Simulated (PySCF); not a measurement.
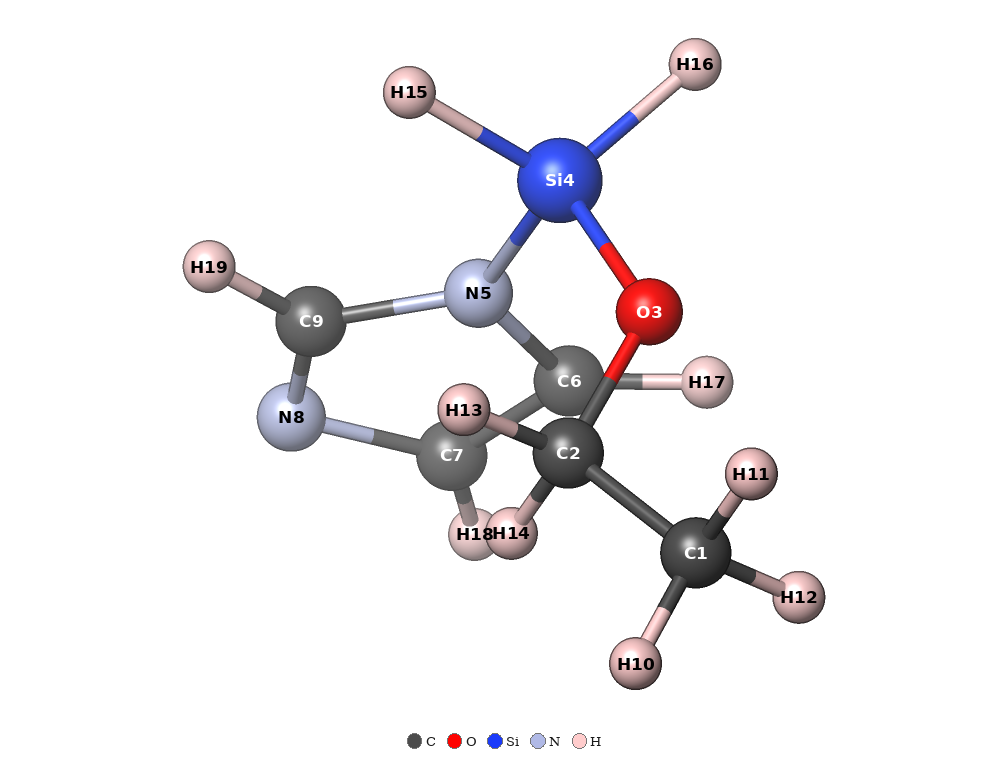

Depth is shown by fading: the farther an atom, the more it takes the colour of the background. The computed structure is the end point of a PBE0-D3(BJ)/def2-SVP optimisation. No frequency run is at hand to confirm it as a minimum.

What is the conformation of the ring N5–C6–C7–N8–C9?

Answer. It is planar. The Cremer–Pople amplitude Q is 0.00 Å.

Give the torsion angles round the ring, beginning with the bond from its second to its third atom.

Answer. 0°, 0°, 0°, 0°, 0°.

The PBE0-D3(BJ)/def2-SVP geometry optimisation behind this (19 atoms in its input) took 7.2 min on one thread of AMD EPYC, with a peak memory of 0.77 GiB. The host was shared with other jobs, which can slow a run.
